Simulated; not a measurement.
## H-SiSi-Cl chair monolayer in a perpendicular field

Wanted: the out-of-plane response of the H-SiSi-Cl chair monolayer. A positive field points along +c.

Program: an electronic-structure code. Level of theory: plane-wave DFT, PBE-D3(BJ), built-in PAW (set soft_1); PAW set soft_1. Results are calculated unless marked as measured.

## Step 1: Starting point

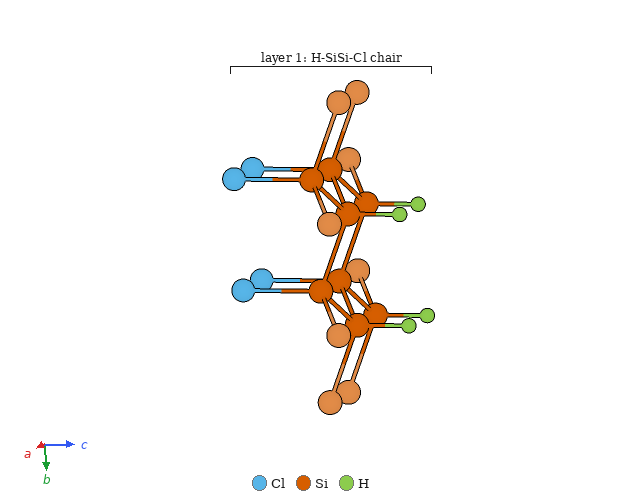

The starting structure, seen from the side, with the c axis across the page (chlorine blue, silicon orange, hydrogen green). 2×2×1 cells are drawn. Some periodic images of atoms are drawn too.

The cell holds 4 atoms: 1 Cl, 2 Si and 1 H. Cell: a = 3.663 Å, b = 3.663 Å, c = 39.590 Å, α = 90.0°, β = 90.0°, γ = 120.0°. Vacuum lies along c.

## Step 2: Relaxing the slab

The starting cell is a guess, so the in-plane lattice and the atoms are relaxed first, with the slab cut off from its images along the normal.

File input.yaml:

```yaml
crystal:
  lattice:
    - [3.663, 0.0, 0.0]
    - [-1.8315, 3.1722510541, 0.0]
    - [0.0, 0.0, 39.5899999981]
  atoms:
    - { symbol: Cl, position: [0.6666666667, 0.3333333333, 0.4458196514] }
    - { symbol: Si, position: [0.6666666667, 0.3333333333, 0.4996211164] }
    - { symbol: Si, position: [0.3333333333, 0.6666666667, 0.5183127052] }
    - { symbol: H, position: [0.3333333333, 0.6666666667, 0.5541803486] }
  periodic: [true, true, false]
kpoints:
  mp_grid: { grid: [12, 12, 1] }
hamiltonian:
  xc: pbe
  dispersion: d3bj
  pseudopotentials: { kind: paw, paw: { folder: soft_1 } }
scf:
  occupations: { method: fermi_dirac, width: 0.05 }
  convergence: { dr2_threshold: 1.0e-09 }
relax:
  f_tol: 0.004
  max_steps: 90
  cell: {}
output:
  write_potential: true
  write_density: true
  volumetric_format: npy
```

On the command line:

```
dft run input.yaml --threads 2 --pin off --max-ram 3072MiB --backend cpu --events-out ev --progress --plain --runs-dir out
```

Numbers of over 12 decimals in the logs are rounded to 6 here.

The log of the run:

```text
Warning: relax.cell: scf.convergence.dr2_threshold = 1e-9 eV is looser than the 1.95882452847e-10 eV advised for a relaxation that steers and ends on the stress (1e-10 eV for each atom of the cell: 4, times the square of relax.cell.stress_2d_tol = 0.05 N/m over 14.3 Å (the atoms' height at the walk's start and 5 Å past either face), 3.499e-2 GPa, over a crystal's default 0.05). What an SCF threshold leaves in a stress goes as its square root, and in the free energy as the threshold itself, and one threshold admits the most on a small cell: [figures from the program's tests cut] Set scf.convergence.dr2_threshold to 1.95882452847e-10 eV or tighter. [rest of the remark cut]
Engine: dft, aarch64-unknown-linux-gnu
Pseudopotentials: kind: paw
Pseudopotential: Cl, paw, valence charge 7, recommended cutoff 420 eV (normal), soft_1/Cl.paw
Pseudopotential: Si, paw, valence charge 4, recommended cutoff 420 eV (normal), soft_1/Si.paw
Pseudopotential: H, paw, valence charge 1, recommended cutoff 420 eV (normal), soft_1/H.paw
Functional definition: PBE
  parameter kappa = 0.804
  parameter beta = 0.066725
  exchange = pbe_x(kappa = kappa, mu = beta*pi^2/3)
  correlation = pbe_c(beta = beta)
Crystal: 4 atoms, lattice volume = 460.034 Å³
Basis set: ecut = 420 eV, 8929 PW (Γ), exchange–correlation on 50×50×540 points (8 copies of the dense FFT grid, shifted against one another)
Bands: 12, of which v1, the nominal top of the filled ones, is band 8 counted from 1 (7 counted from 0)
Symmetry: 6 space group operations
Space group: P3m1 (ITA 156), of the structure as read, at distance tolerance 7.7e-5 Å
k-points: 19 of 144 (time reversal used)
Non-local potential: Cl, projectors of the file, l = 0: 2, l = 1: 2, l = 2: 1
Non-local potential: Si, projectors of the file, l = 0: 2, l = 1: 2, l = 2: 1
Non-local potential: H, projectors of the file, l = 0: 2, l = 1: 1
PAW form: soft (Blöchl's): semilocal exchange-correlation on the pseudo side does not see the compensation charge
PAW one-centre angular grid: Cl, 110 points (default); XC on 64 Gauss nodes
PAW one-centre angular grid: Si, 110 points (default); XC on 64 Gauss nodes
PAW one-centre angular grid: H, 110 points (default); XC on 64 Gauss nodes
Initial density: superposition of atomic densities (neutral atoms: chi_scale 0, normalization atom)
Initial wavefunctions: pseudopotential atomic-orbital guess
Functional: x = pbe(κ = 0.804, μ = 0.219515), c = pbe(β = 0.066725)
SCF iter   1: F=—  HF=-2369.157854 eV  |F-HF|=—  |Δ(HF+E_count)|=         —  Δρ=2.32e-2  dr2=2.21e0  ethr=3.10e-3  ⟨swp⟩=16.9  Hψ=3315  notcnv=0
preconditioner: auto → Resta (q_TF=auto, 1.559 Å⁻¹)  ε∞=1.5  [insulator: Δε(μ)=2.110 eV  Ē_g=10.134 eV  σ=0.050 eV  W_gap=1.00  n_scr=18 (ndim 8)  ℏωp=6.9 eV  f_vac=0.795  D(μ)=0.00/eV (n_scr^D=0)  ε∞_Penn≈1.5  vacuum switching on, ρ_ref=7.4e-3 e/Å³]
SCF iter   2: F=—  HF=-2368.555860 eV  |F-HF|=—  |Δ(HF+E_count)|=   6.02e-1  Δρ=9.92e-3  dr2=3.99e-1  ethr=3.10e-3  ⟨swp⟩=4.1  Hψ=674  notcnv=0
SCF iter   3: F=—  HF=-2368.475460 eV  |F-HF|=—  |Δ(HF+E_count)|=   8.04e-2  Δρ=2.17e-3  dr2=1.62e-1  ethr=2.50e-3  ⟨swp⟩=5.2  Hψ=667  notcnv=0  defer=1
SCF iter   4: F=—  HF=-2368.451070 eV  |F-HF|=—  |Δ(HF+E_count)|=   2.44e-2  Δρ=9.02e-4  dr2=1.47e-2  ethr=1.01e-3  ⟨swp⟩=4.6  Hψ=651  notcnv=0
SCF iter   5: F=—  HF=-2368.449183 eV  |F-HF|=—  |Δ(HF+E_count)|=   1.89e-3  Δρ=3.66e-4  dr2=6.22e-4  ethr=9.16e-5  ⟨swp⟩=3.1  Hψ=444  notcnv=0
SCF iter   6: F=—  HF=-2368.449519 eV  |F-HF|=—  |Δ(HF+E_count)|=   3.36e-4  Δρ=8.47e-5  dr2=4.75e-5  ethr=3.88e-6  ⟨swp⟩=3.0  Hψ=440  notcnv=0
SCF iter   7: F=—  HF=-2368.449521 eV  |F-HF|=—  |Δ(HF+E_count)|=   2.07e-6  Δρ=1.96e-5  dr2=3.50e-6  ethr=2.97e-7  ⟨swp⟩=3.0  Hψ=474  notcnv=0
SCF iter   8: F=—  HF=-2368.449521 eV  |F-HF|=—  |Δ(HF+E_count)|=   2.38e-7  Δρ=6.18e-6  dr2=1.83e-7  ethr=2.19e-8  ⟨swp⟩=2.6  Hψ=416  notcnv=0
SCF iter   9: F=—  HF=-2368.449530 eV  |F-HF|=—  |Δ(HF+E_count)|=   8.60e-6  Δρ=1.45e-6  dr2=2.25e-8  ethr=1.14e-9  ⟨swp⟩=3.1  Hψ=467  notcnv=0
SCF iter  10: F=—  HF=-2368.449530 eV  |F-HF|=—  |Δ(HF+E_count)|=   5.87e-9  Δρ=4.66e-7  dr2=3.08e-9  ethr=1.41e-10  ⟨swp⟩=3.2  Hψ=444  notcnv=0
SCF iter  11: F=-2368.449530 eV  HF=-2368.449530 eV  |F-HF|=8.09e-11  |Δ(HF+E_count)|=  7.00e-11  Δρ=1.26e-7  dr2=1.74e-10  ethr=6.25e-12  ⟨swp⟩=11.9  Hψ=1769  notcnv=0
SCF 1 converged in 11 iterations: F = -2368.449530 eV  dr2 = 1.74e-10
  greatest PAW one-centre occupation: 0.907 electrons in one spin orbital (limit 2), on the Cl atom at site 0 (counted from 0), in its partial waves of l = 0
relax step   1: F+E_penalty+E_count = -2368.44953005 eV  Δ(F+E_penalty+E_count) = +0.000e0 eV  max|allowed force component| = 1.831e0 eV/Å  Δτ_max = 0.0000 Å  P = +6.347 N/m  Ω = 460.034 Å³  fix = [c, alpha, beta]  reactions: c +0.000 N/m  (11 SCF iters, accepted)
Crystal: 4 atoms, lattice volume = 487.753 Å³
Basis set: ecut = 420 eV, 9565 PW (Γ), exchange–correlation on 50×50×540 points (8 copies of the dense FFT grid, shifted against one another)
Initial density: handed on by an earlier stage of this run
Initial wavefunctions: those handed on with the density
iter 1 solved again at ethr=2.04e-4 eV; its pass at ethr=3.10e-3 eV (dr2=3.27e-2 eV) is discarded
SCF iter   1: F=—  HF=-2368.736089 eV  |F-HF|=—  |Δ(HF+E_count)|=         —  Δρ=2.31e-3  dr2=3.26e-2  ethr=2.04e-4  ⟨swp⟩=2.4  Hψ=2702  notcnv=0
preconditioner: auto → Resta (q_TF=auto, 1.544 Å⁻¹)  ε∞=1.6  [insulator: Δε(μ)=1.836 eV  Ē_g=8.393 eV  σ=0.050 eV  W_gap=1.00  n_scr=18 (ndim 8)  ℏωp=6.3 eV  f_vac=0.812  D(μ)=0.00/eV (n_scr^D=0)  ε∞_Penn≈1.6  vacuum switching on, ρ_ref=5.1e-3 e/Å³]
SCF iter   2: F=—  HF=-2368.726574 eV  |F-HF|=—  |Δ(HF+E_count)|=   9.52e-3  Δρ=9.52e-4  dr2=4.84e-3  ethr=2.04e-4  ⟨swp⟩=3.9  Hψ=489  notcnv=0  defer=1
SCF iter   3: F=—  HF=-2368.725547 eV  |F-HF|=—  |Δ(HF+E_count)|=   1.03e-3  Δρ=2.11e-4  dr2=3.76e-4  ethr=3.02e-5  ⟨swp⟩=2.9  Hψ=478  notcnv=0
SCF iter   4: F=—  HF=-2368.725530 eV  |F-HF|=—  |Δ(HF+E_count)|=   1.68e-5  Δρ=9.02e-5  dr2=1.04e-4  ethr=2.35e-6  ⟨swp⟩=3.1  Hψ=481  notcnv=0
SCF iter   5: F=—  HF=-2368.725526 eV  |F-HF|=—  |Δ(HF+E_count)|=   3.61e-6  Δρ=3.59e-5  dr2=2.67e-5  ethr=6.52e-7  ⟨swp⟩=2.7  Hψ=388  notcnv=0
SCF iter   6: F=—  HF=-2368.725436 eV  |F-HF|=—  |Δ(HF+E_count)|=   9.02e-5  Δρ=1.56e-5  dr2=1.02e-6  ethr=1.67e-7  ⟨swp⟩=2.1  Hψ=321  notcnv=0
SCF iter   7: F=—  HF=-2368.725445 eV  |F-HF|=—  |Δ(HF+E_count)|=   8.66e-6  Δρ=4.63e-6  dr2=1.14e-7  ethr=6.39e-9  ⟨swp⟩=3.2  Hψ=483  notcnv=0
[...]
SCF iter   6: F=—  HF=-2368.785241 eV  |F-HF|=—  |Δ(HF+E_count)|=   3.96e-6  Δρ=1.24e-5  dr2=5.69e-7  ethr=4.09e-8  ⟨swp⟩=2.8  Hψ=395  notcnv=0
SCF iter   7: F=—  HF=-2368.785248 eV  |F-HF|=—  |Δ(HF+E_count)|=   6.88e-6  Δρ=1.73e-6  dr2=3.18e-8  ethr=3.56e-9  ⟨swp⟩=2.8  Hψ=452  notcnv=0
SCF iter   8: F=-2368.785248 eV  HF=-2368.785248 eV  |F-HF|=1.88e-9  |Δ(HF+E_count)|=   1.82e-8  Δρ=3.93e-7  dr2=9.44e-10  ethr=6.25e-12  ⟨swp⟩=11.7  Hψ=2297  notcnv=0
SCF 3 converged in 8 iterations: F = -2368.785248 eV  dr2 = 9.44e-10
relax step   3: F+E_penalty+E_count = -2368.78524838 eV  Δ(F+E_penalty+E_count) = -5.980e-2 eV  max|allowed force component| = 8.719e-2 eV/Å  Δτ_max = 0.0168 Å  P = +0.502 N/m  Ω = 509.095 Å³  energy of the carried Pulay correction = -1.227e-3 eV  fix = [c, alpha, beta]  reactions: c +0.000 N/m  (8 SCF iters, accepted)
[...]
relax step   4: F+E_penalty+E_count = -2368.78767808 eV  Δ(F+E_penalty+E_count) = -2.430e-3 eV  max|allowed force component| = 3.278e-2 eV/Å  Δτ_max = 0.0053 Å  P = +0.065 N/m  Ω = 514.965 Å³  energy of the carried Pulay correction = -1.366e-3 eV  fix = [c, alpha, beta]  reactions: c +0.000 N/m  (8 SCF iters, accepted)
[...]
relax step   5: F+E_penalty+E_count = -2368.78740456 eV  Δ(F+E_penalty+E_count) = +2.735e-4 eV  max|allowed force component| = 1.003e-1 eV/Å  Δτ_max = 0.0067 Å  P = -0.040 N/m  Ω = 515.069 Å³  energy of the carried Pulay correction = -1.368e-3 eV  fix = [c, alpha, beta]  (7 SCF iters, rejected (line search))
[...]
relax step   6: F+E_penalty+E_count = -2368.78774912 eV  Δ(F+E_penalty+E_count) = -7.105e-5 eV  max|allowed force component| = 2.228e-3 eV/Å  Δτ_max = 0.0019 Å  P = +0.002 N/m  Ω = 515.448 Å³  energy of the carried Pulay correction = -1.377e-3 eV  fix = [c, alpha, beta]  reactions: c +0.000 N/m  (7 SCF iters, accepted)
Basis set: ecut = 420 eV, 10201 PW (Γ), exchange–correlation on 54×54×540 points (8 copies of the dense FFT grid, shifted against one another)
Initial wavefunctions: pseudopotential atomic-orbital guess (no wavefunctions were taken with the density)
iter 1 solved again at ethr=1.02e-5 eV; its pass at ethr=3.10e-3 eV (dr2=1.64e-3 eV) is discarded
SCF iter   1: F=—  HF=-2368.786884 eV  |F-HF|=—  |Δ(HF+E_count)|=         —  Δρ=1.21e-4  dr2=4.43e-6  ethr=1.02e-5  ⟨swp⟩=4.2  Hψ=3690  notcnv=0
eigensolver tolerance schedule: the retry pair's looser diagonalisation over-reported the residual by 367.98 of it (diagonalisation noise at an unbounded share of the residual, at the tolerance the schedule requests for it); recorded, not acted on — ethr = c·dr2/N_el stays at c = 1.0e-1
preconditioner: auto → Resta (q_TF=auto, 1.529 Å⁻¹)  ε∞=1.5  [insulator: Δε(μ)=1.871 eV  Ē_g=8.328 eV  σ=0.050 eV  W_gap=1.00  n_scr=18 (ndim 8)  ℏωp=6.1 eV  f_vac=0.809  D(μ)=0.00/eV (n_scr^D=0)  ε∞_Penn≈1.5  vacuum switching on, ρ_ref=5.0e-3 e/Å³]
SCF iter   2: F=—  HF=-2368.788681 eV  |F-HF|=—  |Δ(HF+E_count)|=   1.80e-3  Δρ=6.08e-5  dr2=1.57e-6  ethr=2.77e-8  ⟨swp⟩=4.4  Hψ=689  notcnv=0
SCF iter   3: F=—  HF=-2368.789395 eV  |F-HF|=—  |Δ(HF+E_count)|=   7.14e-4  Δρ=2.68e-5  dr2=2.90e-7  ethr=9.79e-9  ⟨swp⟩=2.8  Hψ=422  notcnv=0
SCF iter   4: F=—  HF=-2368.789642 eV  |F-HF|=—  |Δ(HF+E_count)|=   2.47e-4  Δρ=3.06e-6  dr2=5.12e-8  ethr=1.81e-9  ⟨swp⟩=3.1  Hψ=447  notcnv=0
SCF iter   5: F=—  HF=-2368.789648 eV  |F-HF|=—  |Δ(HF+E_count)|=   5.63e-6  Δρ=1.31e-6  dr2=5.08e-8  ethr=3.20e-10  ⟨swp⟩=2.6  Hψ=393  notcnv=0
SCF iter   6: F=—  HF=-2368.789648 eV  |F-HF|=—  |Δ(HF+E_count)|=   5.01e-8  Δρ=4.22e-7  dr2=1.29e-9  ethr=3.18e-10  ⟨swp⟩=1.6  Hψ=257  notcnv=0
SCF iter   7: F=-2368.789648 eV  HF=-2368.789648 eV  |F-HF|=5.90e-9  |Δ(HF+E_count)|=   2.30e-8  Δρ=1.47e-7  dr2=2.39e-10  ethr=6.25e-12  ⟨swp⟩=18.2  Hψ=2323  notcnv=0
SCF 7 converged in 7 iterations: F = -2368.789648 eV  dr2 = 2.39e-10
relax step   7: F+E_penalty+E_count = -2368.78964775 eV  Δ(F+E_penalty+E_count) = -1.899e-3 eV  max|allowed force component| = 1.017e-3 eV/Å  Δτ_max = 0.0000 Å  P = +0.017 N/m  Ω = 515.448 Å³  fix = [c, alpha, beta]  reactions: c +0.000 N/m  stress off target by 1.68e-2 N/m on what of the cell is left free  SCF on the basis re-selected at this cell (its energy is not comparable with the rows above)  (7 SCF iters)
basis re-selected at this cell: Δ(F+E_penalty+E_count) = -1.899e-3 eV, ΔP = +0.015 N/m vs the last step (what re-selecting the basis moved, of the pressure what is left beyond the Pulay correction that the steps carried, after the strain that the cell walked since its last selection, with what the two solves' SCF thresholds leave and, on support functions, any second-order correction that the steps lacked; it is no measure of the basis error at this ecutwfc). The dense FFT grid was sized anew with the basis: this SCF ran on 27×27×270 points, the steps before it on 25×25×270, so part of this shift can come from that change (see relax.cell in the input reference). [rest of the remark cut]
WARN: The output density's exchange-correlation potential varies sharply where the density is thin. Do not read a vacuum level from v_tot or v_xc, or from such a field of the output density. On a cell that repeats whose density bears no net charge and no dipole along the vacuum's axis use v_es (v_loc + v_h of the components); under efield.dipole_correction with no amplitude use v_es + v_field, which holds any externa [...]
SCF converged after 7 iterations
Free energy (F): -2368.789648 eV
Harris-Foulkes:  -2368.789648 eV  (|F-HF|=5.90e-9)
Internal energy: -2368.789648 eV  (E = F + TS)
E sigma→0 (E₀):  -2368.789648 eV
Fermi energy:    -4.525545 eV
--- Per-component energies (eV) ---
  E_band       = -176.397899
  E_kinetic    = 247.190126
  E_local      = -14896.791386  (includes V_loc(G=0)·N_el)
  E_nonlocal   = 77.212063
  E_hartree    = 7312.651043
  E_xc         = -228.606462
  E_vxc        = -222.463130  (∫ρ·V_xc dr)
  E_paw        = -1682.874186  (= ΣΔE_a)
  E_vpaw       = -6.846470  (= ΣTr[D̂ρ^β])
  E_aug_tail   = -0.000784  (compensation charges beyond the density's cutoff)
  E_ewald      = 6802.958231
  E_disp       = -0.528293  (pairwise vdW)
  E_smearing   = -0.000000  (= −TS)
  E_closure    = -0.000000  (closes the sum)
  Σ components = -2368.789648   (vs F -2368.789648, Δ=0.00e0)
--- Forces (eV/Å), atoms counted from 1 ---
  atom   1  Cl     0.00000000    -0.00000000    -0.00097215
  atom   2  Si    -0.00000000     0.00000000    -0.00007276
  atom   3  Si     0.00000000    -0.00000000     0.00003757
  atom   4  H      0.00000000    -0.00000000     0.00101966
  max |Σ_I F_I| component: 1.23e-5 eV/Å
--- 2D stress c σ (N/m, compression-positive) ---
        0.016798       0.000000       0.000000
       -0.000000       0.016798       0.000000
        0.000000       0.000000       0.000000
  P = ½ c Tr σ = 0.0168 N/m
--- Band table (eV; the first three rows and the last of 19) ---
  k-point 0: bands = [... 4 lower, -7.7939, -7.7939, -5.4436, -5.4436, -3.5730, -1.7308, -1.7284, -1.7284]
  k-point 1: bands = [... 4 lower, -7.9464, -7.8314, -5.9796, -5.5706, -3.2049, -1.8510 (-1.8510°), -1.4669, -1.4466]
  k-point 2: bands = [... 4 lower, -8.3677, -7.9333, -6.8166, -5.8520, -2.9628, -1.9492 (-1.9492°), -0.8573, -0.7256]
  k-point 18: bands = [... 4 lower, -9.3595, -9.3008, -7.7788, -7.6504, -1.9034, -1.0828, -0.2842, 1.1097]
  ° read free of the cell's end (the report's vacuum.weakly_bound_levels)
--- Relaxed structure (6 steps of the walk, 5 accepted, 1 SCFs on fresh bases) ---
  F+E_penalty+E_count = -2368.78964775 eV   max|allowed force component| = 1.017e-3 eV/Å   (the final SCF, on the basis selected at the relaxed cell)
  cell:  # Å, volume = 515.4478 Å³
    - [3.877344, 0.0, 0]
    - [-1.938672, 3.357878, 0]
    - [0, 0, 39.5899999981]
  atoms:
    - { symbol: Cl, position: [0.666667, 0.333333, 0.446518] }
    - { symbol: Si, position: [0.666667, 0.333333, 0.498829] }
    - { symbol: Si, position: [0.333333, 0.666667, 0.517301] }
    - { symbol: H, position: [0.333333, 0.666667, 0.555286] }
```

The job ended after 44 s (2 threads of Arm Neoverse V1, shared host; peak memory 0.62 GiB; 87 s of CPU time).

Relaxation path:

```
step  energy less that of the first step (eV)  largest force component (eV/Å)  volume (Å³)
   1                                   0.0000                          1.8306       460.03
   2                                  -0.2759                          0.5630       487.75
   3                                  -0.3357                          0.0872       509.10
   4                                  -0.3381                          0.0328       514.96
   5                                  -0.3379                          0.1003       515.07
   6                                  -0.3382                          0.0022       515.45
  7*                                  -0.3401                          0.0010       515.45
```

Relaxation steps marked * repeat the geometry before them on a plane-wave basis chosen anew for their cell, so energy and pressure can jump there. Relaxation step 5 was tried and not accepted.

The run keeps the 6 symmetry operations that it works with, so distortions that break them were not tested.

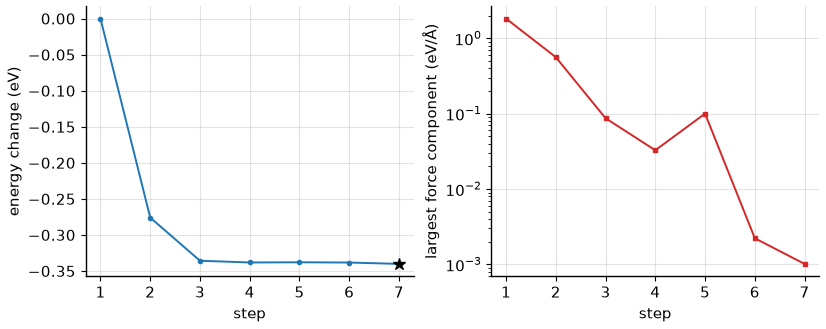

Energy and largest force along the relaxation. Stars mark steps on a basis chosen anew.

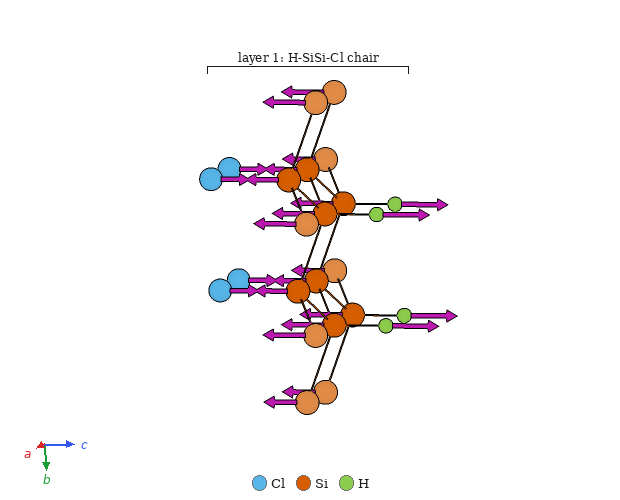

Displacements in the relaxation, exaggerated, measured against the changing cell; the longest in the cell stands for 0.04 Å. 2×2×1 cells are drawn. Some periodic images of atoms are drawn too.

```
cell as run  before  after  change
      a (Å)   3.663  3.877  +5.9 %
      b (Å)   3.663  3.877  +5.9 %
```

The atoms that moved most (Å, along periodic axes as changes of fractional coordinates times the final cell, across vacuum about the mean position):

```
atom     dx     dy      dz  length
  H4  0.000  0.000   0.044   0.044
 Si3  0.000  0.000  -0.040   0.040
 Si2  0.000  0.000  -0.031   0.031
 Cl1  0.000  0.000   0.028   0.028
```

Numbers from this step:

* gap on the k-mesh: 1.871 eV

The lattice constant a goes from 3.663 to 3.877 Å.

[end of part 1 of 2]

[Logs are printed without paths, hosts, clocks, repeated set-up lines and the standing remarks that a program may print on its own settings, such as how far it seeks lower states.]

[Hosts, paths, dates, database ids (printed as entryN), source tags and the programs' standing remarks are cut or masked in the printed files.]

[Maps of the electrostatic potential energy from the program leave out the sawtooth potential of an applied field or a dipole correction, so their vacuum need not be flat; planar profiles and work functions include it.]
